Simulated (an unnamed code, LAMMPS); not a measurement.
# Amorphous SiO2 (96 atoms): geometry optimisation, part 2 of 4

How does amorphous SiO2 (96 atoms) relax, and what do bonds, charges and levels look like afterwards?

unnamed code; Kohn-Sham DFT, PBE, PAW (set soft_2), plane waves.

The cell: 32 Si and 64 O. The quench rate of 50 K/ps far exceeds what a furnace or splat quench reaches. The starting topology of bonds comes from the classical model. The Brillouin zone is sampled at Γ only, in a cell whose shortest periodic width is 12 Å.

So far. Step 3 (Single point at the start): Neighbours are counted within 2.08 Å (O-Si).

## Step 4: Relaxation

With the cell held, the atoms are moved downhill towards a nearby minimum.

input.yaml reads:

```yaml
crystal:
  lattice:
    - [11.8886, 0.0, 0.0]
    - [0.0, 11.8886, 0.0]
    - [0.0, 0.0, 11.8886]
  atoms:
    [... the 96 atom lines of step 3 ...]
kpoints:
  mp_grid: { grid: [1, 1, 1] }
hamiltonian:
  xc: pbe
scf:
  occupations: { method: fermi_dirac, width: 0.025 }
output:
  forces: true
relax:
  f_tol: 0.04
  max_steps: 250
```

Launch:

```
$ dft run input.yaml --threads 4 --pin off --max-ram 8192MiB --backend cpu --events-out ev --progress --plain --runs-dir out
```

Numbers of over 12 decimals in the logs are rounded to 6 here.

Log:

```text
[...]
Crystal: 96 atoms, lattice volume = 1680.321 Å³
Basis set: ecut = 420 eV, 32795 PW (Γ), exchange–correlation on 160×160×160 points (8 copies of the dense FFT grid, shifted against one another)
Bands: 352, of which v1, the nominal top of the filled ones, is band 256 counted from 1 (255 counted from 0)
Symmetry: 1 space group operations
[...]
k-points: 1
[...]
SCF iter   1: F=—  HF=-56760.052744 eV  |F-HF|=—  |Δ(HF+E_count)|=         —  Δρ=3.69e-3  dr2=5.45e-1  ethr=1.77e-3  ⟨swp⟩=7.0  Hψ=1750  notcnv=0  defer=66
[...]
SCF iter  12: F=-56759.947427 eV  HF=-56759.947461 eV  |F-HF|=3.37e-5  |Δ(HF+E_count)|=   5.94e-6  Δρ=3.30e-5  dr2=3.88e-5  ethr=5.26e-9  ⟨swp⟩=2.0  Hψ=1071  notcnv=0
SCF 1 converged in 12 iterations: F = -56759.947427 eV  dr2 = 3.88e-5
[...]
relax step   1: F+E_penalty+E_count = -56759.94742740 eV  Δ(F+E_penalty+E_count) = +0.000e0 eV  max|allowed force component| = 4.067e0 eV/Å  Δτ_max = 0.0000 Å  (12 SCF iters, dr2 threshold 4.00e-5 eV, accepted)
[...]
relax step   2: F+E_penalty+E_count = -56760.72078072 eV  Δ(F+E_penalty+E_count) = -7.734e-1 eV  max|allowed force component| = 3.171e0 eV/Å  Δτ_max = 0.1025 Å  (6 SCF iters, dr2 threshold 1.00e-4 eV, accepted)
[...]
relax step   3: F+E_penalty+E_count = -56761.55598931 eV  Δ(F+E_penalty+E_count) = -8.352e-1 eV  max|allowed force component| = 1.328e0 eV/Å  Δτ_max = 0.1994 Å  (6 SCF iters, dr2 threshold 1.00e-4 eV, accepted)
relax step   4: F+E_penalty+E_count = -56761.63005912 eV  Δ(F+E_penalty+E_count) = -7.407e-2 eV  max|allowed force component| = 4.260e-1 eV/Å  Δτ_max = 0.0693 Å  (5 SCF iters, dr2 threshold 1.00e-4 eV, accepted)
relax step   5: F+E_penalty+E_count = -56761.71000603 eV  Δ(F+E_penalty+E_count) = -7.995e-2 eV  max|allowed force component| = 2.226e-1 eV/Å  Δτ_max = 0.1149 Å  (6 SCF iters, dr2 threshold 1.87e-5 eV, accepted)
relax step   6: F+E_penalty+E_count = -56761.80592924 eV  Δ(F+E_penalty+E_count) = -9.592e-2 eV  max|allowed force component| = 4.151e-1 eV/Å  Δτ_max = 0.1367 Å  (7 SCF iters, dr2 threshold 5.10e-6 eV, accepted)
relax step   7: F+E_penalty+E_count = -56761.90843089 eV  Δ(F+E_penalty+E_count) = -1.025e-1 eV  max|allowed force component| = 4.307e-1 eV/Å  Δτ_max = 0.0824 Å  (5 SCF iters, dr2 threshold 4.70e-5 eV, accepted)
relax step   8: F+E_penalty+E_count = -56761.99282458 eV  Δ(F+E_penalty+E_count) = -8.439e-2 eV  max|allowed force component| = 4.304e-1 eV/Å  Δτ_max = 0.0668 Å  (5 SCF iters, dr2 threshold 1.00e-4 eV, accepted)
relax step   9: F+E_penalty+E_count = -56761.97669464 eV  Δ(F+E_penalty+E_count) = +1.613e-2 eV  max|allowed force component| = 2.032e0 eV/Å  Δτ_max = 0.1975 Å  (6 SCF iters, dr2 threshold 1.00e-4 eV, rejected (line search))
relax step  10: F+E_penalty+E_count = -56762.13312562 eV  Δ(F+E_penalty+E_count) = -1.403e-1 eV  max|allowed force component| = 2.874e-1 eV/Å  Δτ_max = 0.0988 Å  (8 SCF iters, accepted)
relax step  11: F+E_penalty+E_count = -56762.17585505 eV  Δ(F+E_penalty+E_count) = -4.273e-2 eV  max|allowed force component| = 8.842e-2 eV/Å  Δτ_max = 0.1000 Å  (6 SCF iters, dr2 threshold 3.68e-5 eV, accepted)
relax step  12: F+E_penalty+E_count = -56762.18346997 eV  Δ(F+E_penalty+E_count) = -7.615e-3 eV  max|allowed force component| = 2.359e-1 eV/Å  Δτ_max = 0.1500 Å  (9 SCF iters, accepted)
relax step  13: F+E_penalty+E_count = -56762.18610138 eV  Δ(F+E_penalty+E_count) = -2.631e-3 eV  max|allowed force component| = 2.278e-1 eV/Å  Δτ_max = 0.0346 Å  (6 SCF iters, dr2 threshold 5.26e-6 eV, accepted)
relax step  14: F+E_penalty+E_count = -56762.19889417 eV  Δ(F+E_penalty+E_count) = -1.279e-2 eV  max|allowed force component| = 2.020e-1 eV/Å  Δτ_max = 0.0440 Å  (5 SCF iters, dr2 threshold 4.84e-5 eV, accepted)
relax step  15: F+E_penalty+E_count = -56762.26419132 eV  Δ(F+E_penalty+E_count) = -6.530e-2 eV  max|allowed force component| = 6.255e-1 eV/Å  Δτ_max = 0.1939 Å  (6 SCF iters, dr2 threshold 3.21e-5 eV, accepted)
relax step  16: F+E_penalty+E_count = -56762.34485209 eV  Δ(F+E_penalty+E_count) = -8.066e-2 eV  max|allowed force component| = 5.582e-1 eV/Å  Δτ_max = 0.1472 Å  (5 SCF iters, dr2 threshold 1.00e-4 eV, accepted)
relax step  17: F+E_penalty+E_count = -56762.58516445 eV  Δ(F+E_penalty+E_count) = -2.403e-1 eV  max|allowed force component| = 3.890e-1 eV/Å  Δτ_max = 0.2000 Å  (6 SCF iters, dr2 threshold 1.00e-4 eV, accepted)
relax step  18: F+E_penalty+E_count = -56762.79627055 eV  Δ(F+E_penalty+E_count) = -2.111e-1 eV  max|allowed force component| = 6.151e-1 eV/Å  Δτ_max = 0.2000 Å  (6 SCF iters, dr2 threshold 7.35e-5 eV, accepted)
relax step  19: F+E_penalty+E_count = -56762.94775154 eV  Δ(F+E_penalty+E_count) = -1.515e-1 eV  max|allowed force component| = 2.757e-1 eV/Å  Δτ_max = 0.2000 Å  (6 SCF iters, dr2 threshold 1.00e-4 eV, accepted)
relax step  20: F+E_penalty+E_count = -56763.05296855 eV  Δ(F+E_penalty+E_count) = -1.052e-1 eV  max|allowed force component| = 4.488e-1 eV/Å  Δτ_max = 0.2000 Å  (6 SCF iters, dr2 threshold 1.53e-5 eV, accepted)
relax step  21: F+E_penalty+E_count = -56763.16217511 eV  Δ(F+E_penalty+E_count) = -1.092e-1 eV  max|allowed force component| = 1.833e-1 eV/Å  Δτ_max = 0.2000 Å  (7 SCF iters, dr2 threshold 4.05e-5 eV, accepted)
relax step  22: F+E_penalty+E_count = -56763.18850885 eV  Δ(F+E_penalty+E_count) = -2.633e-2 eV  max|allowed force component| = 9.362e-2 eV/Å  Δτ_max = 0.2000 Å  (7 SCF iters, dr2 threshold 5.61e-6 eV, accepted)
[...]
relax step  23: F+E_penalty+E_count = -56763.19667931 eV  Δ(F+E_penalty+E_count) = -8.170e-3 eV  max|allowed force component| = 3.449e-2 eV/Å  Δτ_max = 0.0535 Å  (8 SCF iters, accepted)
SCF converged after 8 iterations
Free energy (F): -56763.196679 eV
[...]
Internal energy: -56763.196679 eV  (E = F + TS)
E sigma→0 (E₀):  -56763.196679 eV
Fermi energy:    2.564900 eV
[...]
--- Forces (eV/Å), atoms counted from 1 ---
  atom   1  Si    -0.00402169    -0.00529187     0.00935734
  atom   2  Si    -0.00641128    -0.00344268    -0.01412557
  atom   3  Si    -0.00157289     0.00285566    -0.00730350
  atom   4  Si     0.01032852    -0.01053494    -0.01784700
  atom   5  Si    -0.00723522     0.00159076     0.00010381
  atom   6  Si    -0.00540247    -0.00697032    -0.01367859
  atom   7  Si     0.00012249     0.00154096    -0.00080158
  atom   8  Si     0.00267853    -0.00969864     0.00030858
  atom   9  Si     0.01724542    -0.01116401     0.00351712
  atom  10  Si     0.00892842    -0.00692847     0.01363551
  atom  11  Si     0.00296804     0.00270255    -0.00053503
  atom  12  Si    -0.00352604    -0.00350912    -0.00536178
  atom  13  Si    -0.00571775    -0.01307338    -0.00679030
  atom  14  Si     0.00015903     0.00551830     0.00054557
[...]
atom  95  O      0.00076160    -0.00051443     0.00471048
  atom  96  O     -0.00928930    -0.00138212     0.00162819
  max |Σ_I F_I| component: 4.90e-5 eV/Å
--- Relaxed structure (23 steps of the walk, 22 accepted, 0 SCFs on fresh bases) ---
  F+E_penalty+E_count = -56763.19667931 eV   max|allowed force component| = 3.449e-2 eV/Å
  atoms:
    - { symbol: Si, position: [0.986743, 0.839178, 0.720348] }
    - { symbol: Si, position: [0.618921, 0.139169, 0.123867] }
    - { symbol: Si, position: [0.420463, 0.500013, 0.318459] }
    - { symbol: Si, position: [0.130158, 0.730395, 0.271718] }
[...]
- { symbol: O, position: [0.682084, 0.345023, 0.407108] }
```

It took 7.1 min on 4 threads of Arm Neoverse N1, shared host; peak memory 1.9 GiB.

Relaxation path (22 of 23):

| step | energy less that of the first step (eV) | largest force component (eV/Å) |
| --- | --- | --- |
| 1 | 0.0000 | 4.0670 |
| 2 | -0.7734 | 3.1707 |
| 3 | -1.6086 | 1.3276 |
| 4 | -1.6826 | 0.4260 |
| 5 | -1.7626 | 0.2226 |
| 6 | -1.8585 | 0.4151 |
| 7 | -1.9610 | 0.4307 |
| 8 | -2.0454 | 0.4304 |
| 9 | -2.0293 | 2.0319 |
| 10 | -2.1857 | 0.2874 |
| 11 | -2.2284 | 0.0884 |
| 13 | -2.2387 | 0.2278 |
| 14 | -2.2515 | 0.2020 |
| 15 | -2.3168 | 0.6255 |
| 16 | -2.3974 | 0.5582 |
| 17 | -2.6377 | 0.3890 |
| 18 | -2.8488 | 0.6151 |
| 19 | -3.0003 | 0.2757 |
| 20 | -3.1055 | 0.4488 |
| 21 | -3.2147 | 0.1833 |
| 22 | -3.2411 | 0.0936 |
| 23 | -3.2493 | 0.0345 |

Relaxation step 9 was tried and not accepted.

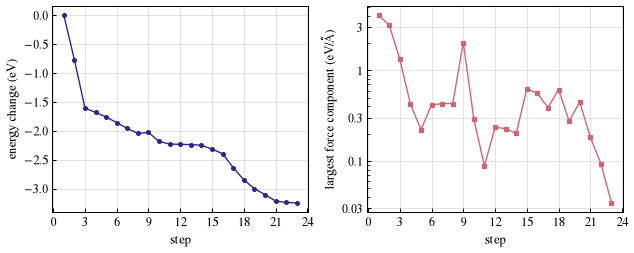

Energy and largest force along the relaxation.

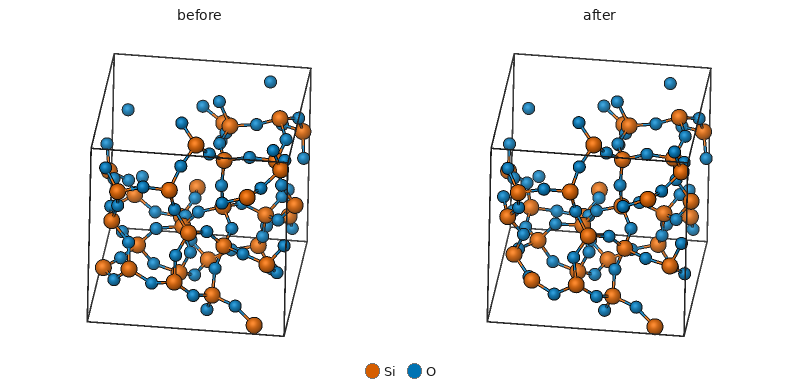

The structure before and after the relaxation, drawn at the same scale. Bonds to atoms that aren't drawn are left out.

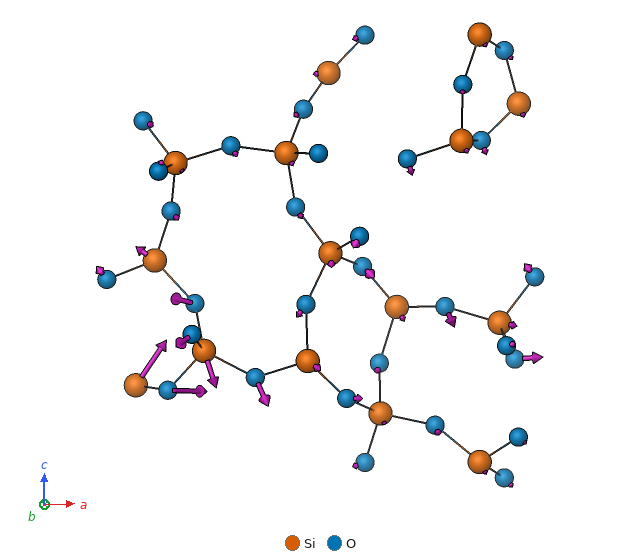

Displacements in the relaxation, exaggerated; the longest in the cell stands for 1.08 Å. Drawn is a slice 5 Å thick, seen along the normal of the ac plane.

The atoms that moved most (Å):

| atom | dx | dy | dz | length |
| --- | --- | --- | --- | --- |
| O93 | 0.837 | 0.684 | -0.091 | 1.084 |
| Si16 | 0.606 | 0.211 | 0.852 | 1.066 |
| Si4 | -0.113 | -0.990 | -0.348 | 1.056 |
| O87 | -0.411 | 0.851 | 0.044 | 0.946 |
| O47 | -0.448 | -0.012 | 0.625 | 0.769 |
| Si26 | 0.205 | -0.182 | -0.647 | 0.703 |
| O66 | 0.212 | -0.423 | -0.508 | 0.694 |
| O39 | -0.189 | 0.468 | 0.339 | 0.607 |

The relaxation changed the energy by -33.8 meV/atom, and atoms moved by 0.32 Å r.m.s., 1.1 Å at most.

## Step 5: Distances and neighbours after relaxation

Bonds before and after, by the cutoffs listed below:

```csv
pair,bonds before,bonds after,mean before (Å),mean after (Å),spread before (Å),spread after (Å)
O-Si,127,127,1.624,1.637,0.018,0.017
```

Density 1.9 g/cm³, 17.50 Å³ an atom.

Pair distribution functions g(r), in bins of 0.2 Å:

```csv
r (Å),total,O-O,O-Si,Si-Si
1.50,0.06,0.00,0.14,0.00
1.70,6.85,0.00,15.40,0.00
1.90,0.00,0.00,0.00,0.00
2.10,0.00,0.00,0.00,0.00
2.30,0.00,0.00,0.00,0.00
2.50,0.51,1.14,0.00,0.00
2.70,3.23,7.22,0.00,0.18
2.90,0.42,0.41,0.04,1.99
3.10,0.86,0.20,0.34,5.60
3.30,0.47,0.27,0.54,0.99
3.50,0.78,0.61,1.14,0.00
3.70,0.86,0.55,1.38,0.00
3.90,1.10,0.73,1.63,0.50
4.10,1.17,0.64,1.89,0.39
4.30,1.21,0.77,1.81,0.57
4.50,0.72,0.82,0.57,0.97
4.70,0.83,1.12,0.53,0.82
4.90,1.05,1.50,0.57,1.19
5.10,1.19,1.75,0.64,1.11
5.30,1.08,1.35,0.75,1.35
5.50,0.88,0.76,0.90,1.34
5.70,0.83,0.71,0.88,1.12
```

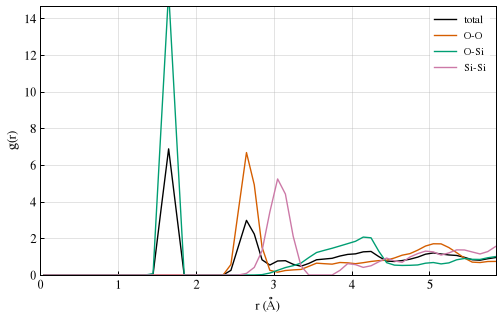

Pair distribution functions, lightly smoothed, with peaks cut at 14.

Bonds by pair of elements; cutoffs follow the first minimum of g(r), held within bounds set by covalent radii, and pairs that aren't listed don't count as bonded:

| pair A-B | cutoff (Å) | bonds | mean length (Å) | spread (Å) | shortest (Å) | B about A | A about B |
| --- | --- | --- | --- | --- | --- | --- | --- |
| O-Si | 2.08 | 127 | 1.64 | 0.017 | 1.53 | 1.98 | 3.97 |

How many atoms have how many bonded neighbours:

```csv
element,mean,1,2,3,4
O,1.98,1,63,0,0
Si,3.97,0,0,1,31
```

Bond angles, per cent of each kind in bins of 5°:

```
angle (°)  O-Si-O  Si-O-Si
  100–105     8.5      0.0
  105–110    49.2      0.0
  110–115    32.3      1.6
  115–120     7.9      0.0
  120–125     1.6     11.1
  125–130     0.5      9.5
  130–135     0.0     11.1
  135–140     0.0     14.3
  140–145     0.0     14.3
  145–150     0.0     11.1
  150–155     0.0     12.7
  155–160     0.0      3.2
  160–165     0.0      4.8
  165–170     0.0      3.2
  170–175     0.0      3.2
```

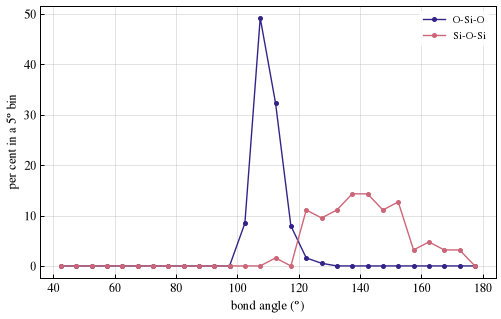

Distributions of the most common bond angles.

Bond angles (no mean is given where the spread exceeds 20°):

| angle | count | mean (°) | spread (°) |
| --- | --- | --- | --- |
| O-Si-O | 189 | 110 | 4.1 |
| Si-O-Si | 63 | 142 | 13.1 |

Oxygen atoms by the number of network formers (Si, P, Ge, B, Al, As, Ga) bound to them:

```csv
network formers bound to O,O atoms,per cent
0,0,0
1,1,1.6
2,63,98.4
```

Network units: each former by its oxygen neighbours and how many of them bridge to another former:

```
former  O neighbours  bridging O  atoms
    Si             3           2      1
    Si             4           4     31
```

Bond length by coordination (bonds to H left out):

| element | coordination | atoms | mean bond length (Å) |
| --- | --- | --- | --- |
| O | 1 | 1 | 1.53 |
| O | 2 | 63 | 1.64 |
| Si | 3 | 1 | 1.58 |
| Si | 4 | 31 | 1.64 |

Rings of the network by King's shortest-path rule, up to 12 atoms, one path for each pair of neighbours; H, halogens, alkali and alkaline-earth atoms are left out, and the last column divides by all other atoms, bonded or not:

```csv
ring size (atoms),rings,per network atom
6,5,0.052
8,6,0.062
10,11,0.115
12,13,0.135
```

First main peaks of g(r), for some of the pairs, lie near 2.7 Å (O-O), 1.6 Å (O-Si) and 3.1 Å (Si-Si). Counting bonds as in the table, 98 % of O atoms have 2 and 97 % of Si atoms have 4 bonded neighbours. The O-Si-O angle averages 110° with a spread of 4°. 98 % of the oxygens bridge two formers (Si) and 2 % are non-bridging. The commonest Si unit has 4 oxygens, 4 of them shared with other formers (31 of 32 atoms). Rings of 12 atoms are the most common (37 % of those counted); sizes run from 6 to 12, where the search stops.

[end of part 2 of 4]

[Logs are printed without paths, hosts, clocks, repeated set-up lines and the standing remarks that a program may print on its own settings, such as how far it seeks lower states.]

[Hosts, paths, dates, database ids (printed as entryN), source tags and the programs' standing remarks are cut or masked in the printed files.]
